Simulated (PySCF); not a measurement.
**SCS-MP2/6-31G(d) (spherical functions) run of CH4ClFOSi2 (SMILES F[Si]1(Cl)CO[SiH2]1)**

Aim: the energy change on altering one bond length of CH4ClFOSi2 at SCS-MP2/6-31G* (spherical functions), from 2 runs. The job is set up through a Python script.

Program for the calculation: PySCF 2.14.0.

9 further runs of the same task are left out: 4 that didn't finish, 5 set aside as unsound or not needed.

## 1. The molecule

The species is CH4ClFOSi2 (10 atoms), meant as a singlet with charge 0. SMILES: `F[Si]1(Cl)CO[SiH2]1`. Geometry: relaxed at PBE0-D4/def2-TZVP.

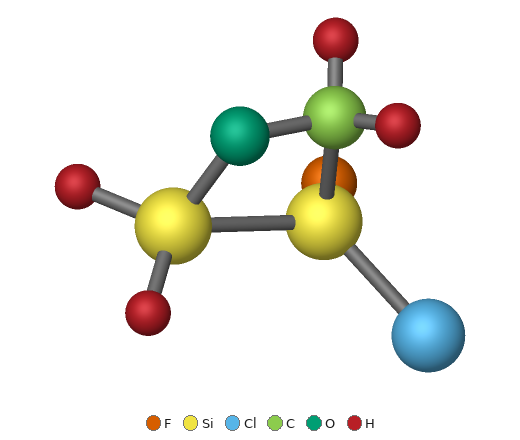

Viewed from a chosen angle; fluorine orange, silicon yellow, chlorine blue, carbon green, oxygen teal, hydrogen red.

## 2. The energy at SCS-MP2/6-31G(d) (spherical functions)

input.py

```python
from pyscf import gto, mp

mol = gto.M(
    atom='''
F     -0.912738    -3.411523     3.097828
Si     0.661404    -1.722863     1.164449
Cl     4.102595    -3.430231     0.760237
C     -1.016484    -0.975477    -1.929788
O     -0.921053     1.748564    -1.774831
Si     0.296309     2.646939     1.005901
H     -2.982177    -1.614582    -2.005566
H     -0.049889    -1.610047    -3.640935
H     -1.570740     3.979385     2.630121
H      2.549807     4.292891     0.697498
''',
    unit='bohr',
    basis='6-31g*',
    verbose=4,
    max_memory=1860,
)

myscf = mol.RHF()
myscf.conv_tol = 1e-10
myscf.kernel()
if not myscf.converged:
    myscf = myscf.newton().run(myscf.mo_coeff, myscf.mo_occ)

pt = mp.MP2(myscf, frozen=18).run()
e_final = myscf.e_tot + 1.2 * pt.e_corr_os + pt.e_corr_ss / 3
print('E(%s) = %.9f' % ('SCS-MP2', e_final))
```

Launch:

```bash
$ OMP_NUM_THREADS=1 python input.py
```

Log:

```text
PySCF version 2.14.0

[INPUT] num. atoms = 10
[INPUT] num. electrons = 72
[INPUT] charge = 0
[INPUT] spin (= nelec alpha-beta = 2S) = 0
[INPUT] symmetry False subgroup None
[INPUT] Mole.unit = bohr
[INPUT] Symbol           X                Y                Z      unit          X                Y                Z       unit  Magmom
[INPUT]  1 F     -0.483000149141  -1.805300226129   1.639299980950 AA   -0.912738000000  -3.411523000000   3.097828000000 Bohr   0.0
[INPUT]  2 Si     0.349999924011  -0.911699837137   0.616199874079 AA    0.661404000000  -1.722863000000   1.164449000000 Bohr   0.0
[INPUT]  3 Cl     2.170999779634  -1.815200073391   0.402300095298 AA    4.102595000000  -3.430231000000   0.760237000000 Bohr   0.0
[INPUT]  4 C     -0.537900168065  -0.516200198177  -1.021199831507 AA   -1.016484000000  -0.975477000000  -1.929788000000 Bohr   0.0
[INPUT]  5 O     -0.487400257649   0.925300220635  -0.939200118434 AA   -0.921053000000   1.748564000000  -1.774831000000 Bohr   0.0
[INPUT]  6 Si     0.156799970190   1.400699797495   0.532299885642 AA    0.296309000000   2.646939000000   1.005901000000 Bohr   0.0
[INPUT]  7 H     -1.578100107330  -0.854399999562  -1.061299822196 AA   -2.982177000000  -1.614582000000  -2.005566000000 Bohr   0.0
[INPUT]  8 H     -0.026400121876  -0.852000180910  -1.926699828441 AA   -0.049889000000  -1.610047000000  -3.640935000000 Bohr   0.0
[INPUT]  9 H     -0.831199812280   2.105799855477   1.391800095162 AA   -1.570740000000   3.979385000000   2.630121000000 Bohr   0.0
[INPUT] 10 H      1.349299756644   2.271700086164   0.369100046262 AA    2.549807000000   4.292891000000   0.697498000000 Bohr   0.0

nuclear repulsion = 453.404526132089
number of shells = 50
number of NR pGTOs = 250
number of NR cGTOs = 104
basis = 6-31g*
ecp = {}

******** <class 'pyscf.scf.hf.RHF'> ********
method = RHF
initial guess = minao
damping factor = 0
level_shift factor = 0
DIIS = <class 'pyscf.scf.diis.CDIIS'>
diis_start_cycle = 1
diis_space = 8
diis_damp = 0
SCF conv_tol = 1e-10
SCF conv_tol_grad = None
SCF max_cycles = 50
direct_scf = True
direct_scf_tol = 1e-13
Set gradient conv threshold to 1e-05
Initial guess from minao.
init E= -1252.62546368766
  HOMO = -0.245607031609461  LUMO = 0.0331147655358999  gap/eV = 7.58441
cycle= 1 E= -1251.78290078814  delta_E= 0.843  |g|= 0.742  |ddm|= 2.94
  HOMO = -0.408586168834096  LUMO = 0.0660004334157938  gap/eV = 12.91416
cycle= 2 E= -1251.87833295785  delta_E= -0.0954  |g|= 0.463  |ddm|= 0.969
  HOMO = -0.396905681325626  LUMO = 0.0928849264598126  gap/eV = 13.32788
cycle= 3 E= -1251.9193078424  delta_E= -0.041  |g|= 0.0626  |ddm|= 0.359
  HOMO = -0.391514393861207  LUMO = 0.103655876682392  gap/eV = 13.47427
cycle= 4 E= -1251.92080964982  delta_E= -0.0015  |g|= 0.0184  |ddm|= 0.105
  HOMO = -0.395809493815954  LUMO = 0.10151584256227  gap/eV = 13.53291
cycle= 5 E= -1251.92093023924  delta_E= -0.000121  |g|= 0.00468  |ddm|= 0.0314
  HOMO = -0.396234761943197  LUMO = 0.101228368293274  gap/eV = 13.53666
cycle= 6 E= -1251.92093995214  delta_E= -9.71e-06  |g|= 0.00164  |ddm|= 0.00966
  HOMO = -0.396136052658952  LUMO = 0.10128036405161  gap/eV = 13.53539
cycle= 7 E= -1251.92094115373  delta_E= -1.2e-06  |g|= 0.000467  |ddm|= 0.00335
  HOMO = -0.396139678990164  LUMO = 0.101301960122783  gap/eV = 13.53608
cycle= 8 E= -1251.92094129761  delta_E= -1.44e-07  |g|= 0.000122  |ddm|= 0.00129
  HOMO = -0.396137645148983  LUMO = 0.101295537748946  gap/eV = 13.53585
cycle= 9 E= -1251.92094130752  delta_E= -9.91e-09  |g|= 3.57e-05  |ddm|= 0.000328
  HOMO = -0.39613543802609  LUMO = 0.101296677577901  gap/eV = 13.53582
cycle= 10 E= -1251.92094130817  delta_E= -6.5e-10  |g|= 8.79e-06  |ddm|= 7.79e-05
  HOMO = -0.396134613245727  LUMO = 0.10129731929806  gap/eV = 13.53581
cycle= 11 E= -1251.92094130822  delta_E= -4.91e-11  |g|= 2.55e-06  |ddm|= 2.35e-05
  HOMO = -0.396134855879672  LUMO = 0.101297126995024  gap/eV = 13.53581
Extra cycle  E= -1251.92094130822  delta_E= -6.82e-13  |g|= 1.19e-06  |ddm|= 5.62e-06
converged SCF energy = -1251.92094130822

******** <class 'pyscf.mp.mp2.RMP2'> ********
nocc = 18, nmo = 86
frozen orbitals 18
E(RMP2) = -1252.67732154727  E_corr = -0.756380239056751
E(SCS-RMP2) = -1252.65739680234  E_corr = -0.736455494123605
E_corr(same-spin) = -0.19753937624365
E_corr(oppo-spin) = -0.558840862813101
E(SCS-MP2) = -1252.657396802
```

Wall time 4.2 s (1 thread of Arm Neoverse V2, shared host); peak memory 0.29 GiB.

## 3. The distorted shape, same level

mol.xyz

```xyz
10

F     -1.482583    -2.877602     2.867000
Si     0.350000    -0.911700     0.616200
Cl     2.171000    -1.815200     0.402300
C     -0.537900    -0.516200    -1.021200
O     -0.487400     0.925300    -0.939200
Si     0.156800     1.400700     0.532300
H     -1.578100    -0.854400    -1.061300
H     -0.026400    -0.852000    -1.926700
H     -0.831200     2.105800     1.391800
H      1.349300     2.271700     0.369100
```

run.py

```python
from pyscf import gto, mp

mol = gto.Mole()
mol.atom = 'mol.xyz'
mol.verbose = 4
mol.charge = 0
mol.max_memory = 1860
mol.basis = '6-31g*'
mol.build()

myscf = mol.RHF()
myscf.conv_tol = 1e-10
myscf.kernel()
if not myscf.converged:
    myscf = myscf.newton().run(myscf.mo_coeff, myscf.mo_occ)

pt = mp.MP2(myscf, frozen=18).run()
etot = myscf.e_tot + 1.2 * pt.e_corr_os + pt.e_corr_ss / 3
print('Final energy', etot)
```

Launch:

```bash
$ OMP_NUM_THREADS=1 python run.py
```

Log:

```text
PySCF version 2.14.0

[INPUT] num. atoms = 10
[INPUT] num. electrons = 72
[INPUT] charge = 0
[INPUT] spin (= nelec alpha-beta = 2S) = 0
[INPUT] symmetry False subgroup None
[INPUT] Mole.unit = angstrom
[INPUT] Symbol           X                Y                Z      unit          X                Y                Z       unit  Magmom
[INPUT]  1 F     -1.482583000000  -2.877602000000   2.867000000000 AA   -2.801675826936  -5.437879675501   5.417844799128 Bohr   0.0
[INPUT]  2 Si     0.350000000000  -0.911700000000   0.616200000000 AA    0.661404143598  -1.722863307766   1.164449237957 Bohr   0.0
[INPUT]  3 Cl     2.171000000000  -1.815200000000   0.402300000000 AA    4.102595416431  -3.430230861311   0.760236819913 Bohr   0.0
[INPUT]  4 C     -0.537900000000  -0.516200000000  -1.021200000000 AA   -1.016483682404  -0.975476625500  -1.929788318406 Bohr   0.0
[INPUT]  5 O     -0.487400000000   0.925300000000  -0.939200000000 AA   -0.921052513113   1.748563583060  -1.774830776192 Bohr   0.0
[INPUT]  6 Si     0.156800000000   1.400700000000   0.532300000000 AA    0.296309056332   2.646939382678   1.005901216106 Bohr   0.0
[INPUT]  7 H     -1.578100000000  -0.854400000000  -1.061300000000 AA   -2.982176797176  -1.614582000828  -2.005566336001 Bohr   0.0
[INPUT]  8 H     -0.026400000000  -0.852000000000  -1.926700000000 AA   -0.049888769689  -1.610046658129  -3.640935324200 Bohr   0.0
[INPUT]  9 H     -0.831200000000   2.105800000000   1.391800000000 AA   -1.570740354738   3.979385273109   2.630120820170 Bohr   0.0
[INPUT] 10 H      1.349300000000   2.271700000000   0.369100000000 AA    2.549807459876   4.292890837174   0.697497912577 Bohr   0.0

nuclear repulsion = 406.287533800232
number of shells = 50
number of NR pGTOs = 250
number of NR cGTOs = 104
basis = 6-31g*
ecp = {}

******** <class 'pyscf.scf.hf.RHF'> ********
method = RHF
initial guess = minao
damping factor = 0
level_shift factor = 0
DIIS = <class 'pyscf.scf.diis.CDIIS'>
diis_start_cycle = 1
diis_space = 8
diis_damp = 0
SCF conv_tol = 1e-10
SCF conv_tol_grad = None
SCF max_cycles = 50
direct_scf = True
direct_scf_tol = 1e-13
Set gradient conv threshold to 1e-05
[... 1 set-up line as earlier in the session ...]
init E= -1251.99031919606
  HOMO = -0.254424743568435  LUMO = -0.112088876895275  gap/eV = 3.87316
cycle= 1 E= -1251.39194516089  delta_E= 0.598  |g|= 0.983  |ddm|= 2.79
  HOMO = -0.114620112428007  LUMO = -0.1120005096374  gap/eV = 0.07128
cycle= 2 E= -1250.75088090048  delta_E= 0.641  |g|= 1.78  |ddm|= 2.71
  HOMO = -0.354896505012455  LUMO = -0.132452962923056  gap/eV = 6.05300
cycle= 3 E= -1251.59470979945  delta_E= -0.844  |g|= 0.415  |ddm|= 2.33
  HOMO = -0.308219338497602  LUMO = -0.103018779259874  gap/eV = 5.58379
cycle= 4 E= -1251.62753159906  delta_E= -0.0328  |g|= 0.16  |ddm|= 0.33
  HOMO = -0.313519903013187  LUMO = -0.0853038709782119  gap/eV = 6.21007
cycle= 5 E= -1251.63543807803  delta_E= -0.00791  |g|= 0.0234  |ddm|= 0.212
  HOMO = -0.316650705778834  LUMO = -0.0810786294572146  gap/eV = 6.41024
cycle= 6 E= -1251.6359850385  delta_E= -0.000547  |g|= 0.0188  |ddm|= 0.0668
  HOMO = -0.318777820098142  LUMO = -0.0783025783417246  gap/eV = 6.54366
cycle= 7 E= -1251.63619752792  delta_E= -0.000212  |g|= 0.0146  |ddm|= 0.0433
  HOMO = -0.321480932501172  LUMO = -0.0785154115229485  gap/eV = 6.61143
cycle= 8 E= -1251.63633244187  delta_E= -0.000135  |g|= 0.00436  |ddm|= 0.0405
  HOMO = -0.322415765625288  LUMO = -0.0785980921374048  gap/eV = 6.63462
cycle= 9 E= -1251.63637168442  delta_E= -3.92e-05  |g|= 0.00295  |ddm|= 0.0249
  HOMO = -0.322365238489869  LUMO = -0.0786141251741013  gap/eV = 6.63281
cycle= 10 E= -1251.63638120987  delta_E= -9.53e-06  |g|= 0.00224  |ddm|= 0.00876
  HOMO = -0.322152514327549  LUMO = -0.0786093297745425  gap/eV = 6.62715
cycle= 11 E= -1251.636389085  delta_E= -7.88e-06  |g|= 0.000467  |ddm|= 0.0131
  HOMO = -0.322075643388408  LUMO = -0.0785545025748657  gap/eV = 6.62655
cycle= 12 E= -1251.63638984141  delta_E= -7.56e-07  |g|= 0.000174  |ddm|= 0.00443
  HOMO = -0.322062787879069  LUMO = -0.0785631860905536  gap/eV = 6.62596
cycle= 13 E= -1251.63638990322  delta_E= -6.18e-08  |g|= 6.03e-05  |ddm|= 0.00133
  HOMO = -0.322048062721448  LUMO = -0.0785607073707615  gap/eV = 6.62563
cycle= 14 E= -1251.63638990632  delta_E= -3.1e-09  |g|= 2.06e-05  |ddm|= 0.000256
  HOMO = -0.322041773802191  LUMO = -0.0785582333716976  gap/eV = 6.62552
cycle= 15 E= -1251.63638990673  delta_E= -4.11e-10  |g|= 1.31e-05  |ddm|= 8.53e-05
  HOMO = -0.322042848527472  LUMO = -0.0785579908344221  gap/eV = 6.62556
cycle= 16 E= -1251.63638990683  delta_E= -1.03e-10  |g|= 5.88e-06  |ddm|= 2.98e-05
  HOMO = -0.322044607254782  LUMO = -0.0785580610639922  gap/eV = 6.62561
cycle= 17 E= -1251.63638990686  delta_E= -2.59e-11  |g|= 2.21e-06  |ddm|= 1.58e-05
  HOMO = -0.322044223068521  LUMO = -0.0785580003544877  gap/eV = 6.62560
Extra cycle  E= -1251.63638990687  delta_E= -5.46e-12  |g|= 1.7e-06  |ddm|= 5.73e-06
converged SCF energy = -1251.63638990687

******** <class 'pyscf.mp.mp2.RMP2'> ********
nocc = 18, nmo = 86
frozen orbitals 18
E(RMP2) = -1252.428844776  E_corr = -0.792454869138191
E(SCS-RMP2) = -1252.41143153949  E_corr = -0.77504163262587
E_corr(same-spin) = -0.202966396546107
E_corr(oppo-spin) = -0.589488472592084
Final energy -1252.4114315394922
```

It took 4.2 s on 1 thread of Arm Neoverse V2, shared host; peak memory 0.29 GiB.

## 4. What came out

At SCS-MP2/6-31G* (spherical functions), 18 core orbitals frozen:

```
                                                          quantity           value
                                         first shape: total energy  -1252.65740 Eh
                 first shape: dipole moment (Hartree–Fock density)          0.66 D
                  first shape: HOMO energy (Hartree–Fock orbitals)       -10.78 eV
                  first shape: LUMO energy (Hartree–Fock orbitals)         2.76 eV
                first shape: HOMO–LUMO gap (Hartree–Fock orbitals)        13.54 eV
         first shape: correlation energy (18 core orbitals frozen)      -736.5 mEh
                                     distorted shape: total energy  -1252.41143 Eh
             distorted shape: dipole moment (Hartree–Fock density)         10.65 D
              distorted shape: HOMO energy (Hartree–Fock orbitals)        -8.76 eV
              distorted shape: LUMO energy (Hartree–Fock orbitals)        -2.14 eV
            distorted shape: HOMO–LUMO gap (Hartree–Fock orbitals)         6.63 eV
     distorted shape: correlation energy (18 core orbitals frozen)      -775.0 mEh
energy change with the F1–Si2 bond stretched from 1.593 to 3.506 Å        6.693 eV
```

One bond (distorted shape) is far stretched, which a spin-restricted single reference describes badly; perturbation theory on it can break down and give far too much correlation. With the F1–Si2 bond stretched from 1.593 to 3.506 Å the energy rises by 6.69 eV (646 kJ/mol). The first shape isn't relaxed at this level, so the change isn't measured from a minimum. A restricted reference can't describe the breaking bond well at this length. Mulliken charges (first shape) of the mean-field density run from -0.78 on O5 to +0.99 on Si2. Mulliken charges (distorted shape) of the mean-field density run from -0.75 on O5 to +0.88 on Si6.
